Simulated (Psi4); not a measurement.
## HfH4: field calculation

System: HfH4, SMILES [H][Hf]([H])([H])[H].
Method: FNO-QCISD(T)/def2-SVPD, RHF, core potentials def2, in an applied electric field (Psi4 1.11).

The geometry comes from this level: GFN2-xTB.

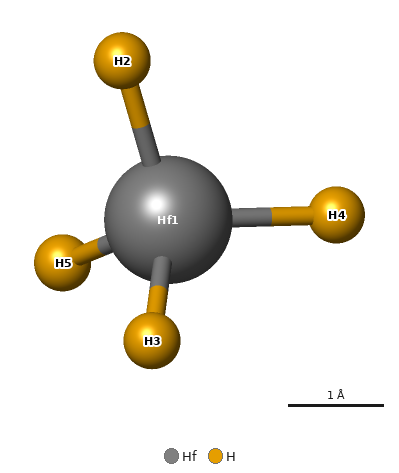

Fig. 1: The input geometry (ball-and-stick view, seen at a tilt; atoms are numbered from 1 in the order of the input). Sticks mark near contacts. Bond lengths as drawn: H–Hf 1.86 Å.

Input (calc.py)
```python
import psi4

psi4.set_memory(1600000000)
psi4.set_num_threads(1)
psi4.set_output_file('psi4.out', False)

with open('h4hf.xyz') as f:
    atoms = ''.join(f.readlines()[2:])
molecule = psi4.geometry('0 1\n' + atoms + 'symmetry c1\nno_reorient\nno_com')

options = {'basis': 'def2-SVPD', 'reference': 'rhf', 'num_frozen_docc': 0, 'perturb_h': True, 'perturb_with': 'dipole', 'perturb_dipole': [-0.0, -0.005, -0.0]}
psi4.set_options(options)

e = psi4.energy("fno-qcisd(t)", molecule=molecule)
print(f'fno-qcisd(t) energy: {e:.10f} Eh')
```

File h4hf.xyz
```
5
H4Hf
Hf     0.000070     0.000180    -0.000140
H      0.010430    -0.017760     1.863600
H      1.753220     0.010280    -0.631130
H     -0.886000     1.525370    -0.601880
H     -0.877720    -1.518080    -0.630450
```

Run on 1 thread of Intel Xeon (Granite Rapids), 16 GiB of memory available, shared host.

Command:
```bash
python calc.py
```

What the program printed
```
Psi4 1.11 release

   => Loading Basis Set <=

    Name: DEF2-SVPD
    Role: ORBITAL
    Keyword: BASIS

    !!!  WARNING: ECP capability is in beta. Please check occupations closely.  !!!

         ---------------------------------------------------------
                                   SCF
                              RHF Reference
                        1 Threads,   1525 MiB Core
         ---------------------------------------------------------

  ==> Geometry <==

    Molecular point group: c1
    Full point group: C1

    Geometry (in Angstrom), charge = 0, multiplicity = 1:

       Center              X                  Y                   Z               Mass
    ------------   -----------------  -----------------  -----------------  -----------------
         HF           0.000070000000     0.000180000000    -0.000140000000   179.946557000000
         H            0.010430000000    -0.017760000000     1.863600000000     1.007825032230
         H            1.753220000000     0.010280000000    -0.631130000000     1.007825032230
         H           -0.886000000000     1.525370000000    -0.601880000000     1.007825032230
         H           -0.877720000000    -1.518080000000    -0.630450000000     1.007825032230

  Running in c1 symmetry.

  Rotational constants: A =      1.80640  B =      1.80615  C =      1.80567 [cm^-1]
  Rotational constants: A =  54154.40934  B =  54147.06615  C =  54132.59132 [MHz]
  Nuclear repulsion =   14.673072363584300

  Charge       = 0
  Multiplicity = 1
  Electrons    = 16
  Nalpha       = 8
  Nbeta        = 8

  ==> Algorithm <==

  SCF Algorithm Type is PK.
  DIIS enabled.
  MOM disabled.
  Fractional occupation disabled.
  Guess Type is SAD.
  Energy threshold   = 1.00e-08
  Density threshold  = 1.00e-08
  Integral threshold = 1.00e-12

  ==> Primary Basis <==

  Basis Set: DEF2-SVPD
    Blend: DEF2-SVPD
    Number of shells: 29
    Number of basis functions: 67
    Number of Cartesian functions: 72
    Spherical Harmonics?: true
    Max angular momentum: 3

  Core potential: DEF2-SVPD
    Number of shells: 4
    Number of ECP primitives: 10
    Number of ECP core electrons: 60
    Max angular momentum: 3

  ==> Integral Setup <==

  Using in-core PK algorithm.
   Calculation information:
      Number of atoms:                   5
      Number of AO shells:              29
      Number of primitives:             44
      Number of atomic orbitals:        72
      Number of basis functions:        67

      Integral cutoff                 1.00e-12
      Number of threads:                 1

  Performing in-core PK
  Using 5191562 doubles for integral storage.
  We computed 94830 shell quartets total.
  Whereas there are 94830 unique shell quartets.

  ==> DiskJK: Disk-Based J/K Matrices <==

    J tasked:                  Yes
    K tasked:                  Yes
    wK tasked:                  No
    Memory [MiB]:             1144
    Schwarz Cutoff:          1E-12

  Perturbing V by -0.005000 mu(y).
  Minimum eigenvalue in the overlap matrix is 2.3784974958E-03.
  Reciprocal condition number of the overlap matrix is 4.4906004120E-04.
    Using symmetric orthogonalization.

  ==> Pre-Iterations <==

  SCF Guess: Superposition of Atomic Densities via on-the-fly atomic UHF (no occupation information).

   -------------------------
    Irrep   Nso     Nmo
   -------------------------
     A         67      67
   -------------------------
    Total      67      67
   -------------------------

  ==> Iterations <==

                        Total Energy        Delta E     RMS |[F,P]|

   @RHF iter SAD:   -49.03062015459844   -4.90306e+01   0.00000e+00
   @RHF iter   1:   -49.67185493192895   -6.41235e-01   2.67272e-03 ADIIS/DIIS
   @RHF iter   2:   -49.71069554002106   -3.88406e-02   9.62743e-04 ADIIS/DIIS
   @RHF iter   3:   -49.71488470502924   -4.18917e-03   3.15985e-04 ADIIS/DIIS
   @RHF iter   4:   -49.71604243398567   -1.15773e-03   8.67865e-05 DIIS
   @RHF iter   5:   -49.71615272618546   -1.10292e-04   2.12032e-05 DIIS
   @RHF iter   6:   -49.71616008158826   -7.35540e-06   4.78441e-06 DIIS
   @RHF iter   7:   -49.71616039892112   -3.17333e-07   1.36517e-06 DIIS
   @RHF iter   8:   -49.71616042203148   -2.31104e-08   3.49192e-07 DIIS
   @RHF iter   9:   -49.71616042348163   -1.45015e-09   1.38315e-07 DIIS
   @RHF iter  10:   -49.71616042375479   -2.73168e-10   2.76000e-08 DIIS
   @RHF iter  11:   -49.71616042376693   -1.21361e-11   6.51014e-09 DIIS
  Energy and wave function converged.

  ==> Post-Iterations <==

    Orbital Energies [Eh]
    ---------------------

    Doubly Occupied:

       1A     -2.953084     2A     -1.622599     3A     -1.622124
       4A     -1.621646     5A     -0.484897     6A     -0.433486
       7A     -0.428523     8A     -0.423152

    Virtual:

       9A      0.032500    10A      0.037494    11A      0.041788
      12A      0.059645    13A      0.060194    14A      0.111645
      15A      0.147671    16A      0.148384    17A      0.151813
      18A      0.213513    19A      0.218064    20A      0.219806
      21A      0.230044    22A      0.292884    23A      0.293354
      24A      0.318342    25A      0.319482    26A      0.319791
      27A      0.326515    28A      0.330459    29A      0.334036
      30A      0.459335    31A      0.460945    32A      0.462987
      33A      0.477307    34A      0.482027    35A      0.483106
      36A      0.491650    37A      0.512388    38A      0.512854
      39A      0.803234    40A      0.965259    41A      0.967117
      42A      0.968945    43A      0.987853    44A      0.989021
      45A      0.990148    46A      1.104873    47A      1.106754
      48A      1.108832    49A      1.327507    50A      1.331307
      51A      1.331776    52A      1.335464    53A      1.657677
      54A      1.989009    55A      1.990105    56A      1.993984
      57A      1.997487    58A      1.998402    59A      2.058847
      60A      2.061849    61A      2.063989    62A      2.326146
      63A      2.330526    64A      2.334654    65A      2.526780
      66A     72.295316    67A    707.316546

    Final Occupation by Irrep:
              A
    DOCC [     8 ]
    NA   [     8 ]
    NB   [     8 ]

  @RHF Final Energy:   -49.71616042376693

   => Energetics <=

    Nuclear Repulsion Energy =             14.6730723635842999
    One-Electron Energy =                -109.5994432468469313
    Two-Electron Energy =                  45.2102104594957055
    Total Energy =                        -49.7161604237669295

Computation Completed

Properties will be evaluated at   0.000000,   0.000000,   0.000000 [a0]

Properties computed using the SCF density matrix

 Multipole Moments:

 ------------------------------------------------------------------------------------
     Multipole            Electronic (a.u.)      Nuclear  (a.u.)        Total (a.u.)
 ------------------------------------------------------------------------------------

 L = 1.  Multiply by 2.5417464519 to convert [e a0] to [Debye]
 Dipole X            :         -0.0020668            0.0014551           -0.0006117
 Dipole Y            :          0.2300097            0.0037228            0.2337324
 Dipole Z            :          0.0014841           -0.0029102           -0.0014261
 Magnitude           :                                                    0.2337376

 ------------------------------------------------------------------------------------

	total time  =          1 seconds =       0.02 minutes
 MINTS: Wrapper to libmints.

   Calculation information:
      Number of threads:                 1
      Number of atoms:                   5
      Number of AO shells:              29
      Number of SO shells:              29
      Number of primitives:             44
      Number of atomic orbitals:        72
      Number of basis functions:        67

      Number of irreps:                  1
      Integral cutoff                 1.00e-12
      Number of functions per irrep: [  67 ]

 OEINTS: Overlap, kinetic, potential, dipole, and quadrupole integrals
         stored in file 35.

      Computing two-electron integrals...done
      Computed 2412322 non-zero two-electron integrals.
        Stored in file 33.

        *******************************************************
        *                                                     *
        *               Frozen Natural Orbitals               *
        *                                                     *
        *******************************************************

        ==> Transform (OV|OV) integrals <==

	Presorting SO-basis two-electron integrals.
	Sorting File: SO Ints (nn|nn) nbuckets = 1
	Constructing frozen core operators
	Starting first half-transformation.
	Sorting half-transformed integrals.
	First half integral transformation complete.
	Starting second half-transformation.
	Two-electron integral transformation complete.

        ==> Build MP2 amplitudes, OPDM, and NOs <==

        OS MP2 correlation energy:            -0.185401919706
        SS MP2 correlation energy:            -0.049278800033
        MP2 correlation energy:               -0.234680719739
      * MP2 total energy:                    -49.950841143506

        Cutoff for significant NO occupancy: 1.000e-06

        No. virtuals per irrep (original):  [  59 ]
        No. virtuals per irrep (truncated): [  57 ]

        Retaining 57 of 59 virtual orbitals.

	total time  =          0 seconds =       0.00 minutes

        ==> Transform all two-electron integrals <==

	Presorting SO-basis two-electron integrals.
	Sorting File: SO Ints (nn|nn) nbuckets = 1
	Constructing frozen core operators
	Starting first half-transformation.
	Sorting half-transformed integrals.
	First half integral transformation complete.
	Starting second half-transformation.
	Two-electron integral transformation complete.

	total time  =          1 seconds =       0.02 minutes

        **********************************************************
        *                                                        *
        *                   CCSD Integral Sort                   *
        *                                                        *
        **********************************************************

        CC integral sort will use                    125.08 mb

        Number of (ab|cd) temporary files:                2
        Number of (ab|ci) temporary files:                3
        Starting temporary file number:                 270

        Initial sort........done.

        Sort (IJ|KL)........done.
        Sort (IJ|KA) 1/2....done.
        Sort (IJ|KA) 2/2....done.
        Sort (IA|JB)........done.
        Sort (IJ|AB)........done.
        Sort (IA|BC) 1/3....done.
        Sort (IA|BC) 2/3....done.
        Sort (IA|BC) 3/3....done.
        Sort (AB|CD) 1/2....done.
        Sort (AB|CD) 2/2....done.

	total time  =          0 seconds =       0.00 minutes

        *****************************************************
        *                                                   *
        *                       QCISD                       *
        *                                                   *
        *****************************************************

  ==> Input parameters <==

        Freeze core orbitals?                  no
        Use frozen natural orbitals?          yes
        r_convergence:                  1.000e-07
        e_convergence:                  1.000e-06
        Number of DIIS vectors:                 8
        Number of frozen core orbitals:         0
        Number of active occupied orbitals:     8
        Number of active virtual orbitals:     57
        Number of frozen virtual orbitals:      2

  ==> Memory <==

        available memory =                           1525.88 mb
        minimum memory requirements for QCISD =         4.82 mb
        (T) algorithm:                                  3.42 mb (low-memory)
        memory requirements for QCISD(T) =              3.42 mb

  ==> Define tiling <==

        v(ab,cd) diagrams will be evaluated in   1 blocks.
        v(ab,ci) diagrams will be evaluated in   1 blocks over ov2.
        v(ab,ci) diagrams will be evaluated in   1 blocks over ov.

  Allocate cpu memory (    25.67 mb).....done.
  Initialize cpu memory..................done.

  ==> MP4(SDQ) <==

        1st-order doubles amplitudes...............done.
        MP2 energy.................................done.
        MP3 energy.................................done.
        2nd-order singles and doubles amplitudes...done.
        MP4(SD)....................................done.
        MP4(Q).....................................done.

  Begin singles and doubles quadratic ci iterations

   Iter  DIIS          Energy       d(Energy)          |d(T)|     time
      0   0 1   -0.2632734899   -0.2632734899    0.0200744266        0
      1   1 1   -0.2649350833   -0.0016615934    0.0102655559        0
      2   2 1   -0.2663874677   -0.0014523844    0.0054324373        0
      3   3 1   -0.2664548464   -0.0000673786    0.0018248552        1
      4   4 1   -0.2663643210    0.0000905253    0.0007044771        0
      5   5 1   -0.2663748775   -0.0000105565    0.0001272801        0
      6   6 1   -0.2663776107   -0.0000027332    0.0000481864        0
      7   7 1   -0.2663766303    0.0000009804    0.0000168312        0
      8   8 1   -0.2663766307   -0.0000000004    0.0000060981        0
      9   8 2   -0.2663766720   -0.0000000412    0.0000028210        0
     10   8 3   -0.2663767426   -0.0000000706    0.0000012962        0
     11   8 4   -0.2663767172    0.0000000254    0.0000004546        0
     12   8 5   -0.2663767197   -0.0000000025    0.0000001731        0
     13   8 6   -0.2663767253   -0.0000000055    0.0000000758        1

  QCISD iterations converged!

        T1 diagnostic:                         0.015763312601
        D1 diagnostic:                         0.034517451018

        OS MP2 FNO correction:                -0.000021054451
        SS MP2 FNO correction:                -0.000002785063
        MP2 FNO correction:                   -0.000023839513

        OS MP2 correlation energy:            -0.185401919706
        SS MP2 correlation energy:            -0.049278800033
        MP2 correlation energy:               -0.234680719739
      * MP2 total energy:                    -49.950841143506

        OS MP2.5 correlation energy:          -0.197625548089
        SS MP2.5 correlation energy:          -0.048875492510
        MP2.5 correlation energy:             -0.246501040599
      * MP2.5 total energy:                  -49.962661464366

        OS MP3 correlation energy:            -0.209849176472
        SS MP3 correlation energy:            -0.048472184988
        MP3 correlation energy:               -0.258321361460
      * MP3 total energy:                    -49.974481785227

        OS MP4(SDQ) correlation energy:       -0.215886348884
        SS MP4(SDQ) correlation energy:       -0.045997835983
        MP4(SDQ) correlation energy:          -0.264489813894
      * MP4(SDQ) total energy:               -49.980650237661

        OS QCISD correlation energy:          -0.217675623698
        SS QCISD correlation energy:          -0.048724941086
        QCISD correlation energy:             -0.266400564784
      * QCISD total energy:                  -49.982560988551

  Total time for QCISD iterations:       0.48 s (user)
                                         0.29 s (system)
                                            2 s (total)

  Time per iteration:                    0.03 s (user)
                                         0.02 s (system)
                                         0.15 s (total)

	total time  =          2 seconds =       0.03 minutes

        ==> Resort (ov|vv) integrals for low-memory (T) computation <==

        *******************************************************
        *                                                     *
        *                     QCISD(T)                        *
        *                                                     *
        *******************************************************

        Using low-memory algorithm.

        num_threads:                      1
        available memory:        1525.88 mb
        memory requirements:        3.42 mb

        Number of abc combinations: 32509

        Computing (T) correction...

        % complete  total time
              10.0         0 s
              20.0         0 s
              30.0         0 s
              40.0         0 s
              50.0         0 s
              60.0         0 s
              70.0         0 s
              80.0         0 s
              90.0         0 s

        (T) energy                             -0.006154873881

        QCISD(T) correlation energy            -0.272555438665
      * QCISD(T) total energy                 -49.988715862431

	total time  =          0 seconds =       0.00 minutes
```

Standard output
```
fno-qcisd(t) energy: -49.9887158624 Eh
```

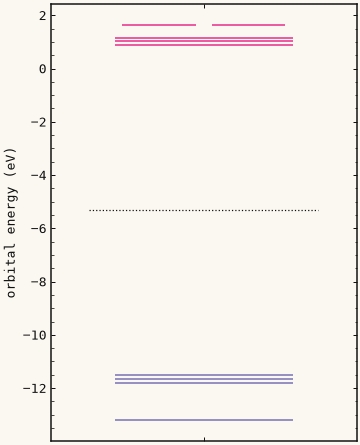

Fig. 2: Orbital energies near the frontier (SCF reference); the dotted line parts filled from empty levels, and levels within 0.02 eV of each other stand side by side. Highest filled −11.51 eV, lowest empty 0.88 eV, 12.39 eV apart.

Key numbers

- outcome: converged
- total energy: −49.988716 hartree
- SCF energy: −49.716160 hartree
- MP2 energy: −49.950841 hartree
- correlation energy: −0.272555 hartree
- basis functions: 67
- T1 diagnostic: 0.016
- HOMO of the SCF reference: −11.51 eV
- LUMO of the SCF reference: 0.88 eV
- wall time: 5.1 s
- peak memory: 0.35 GiB
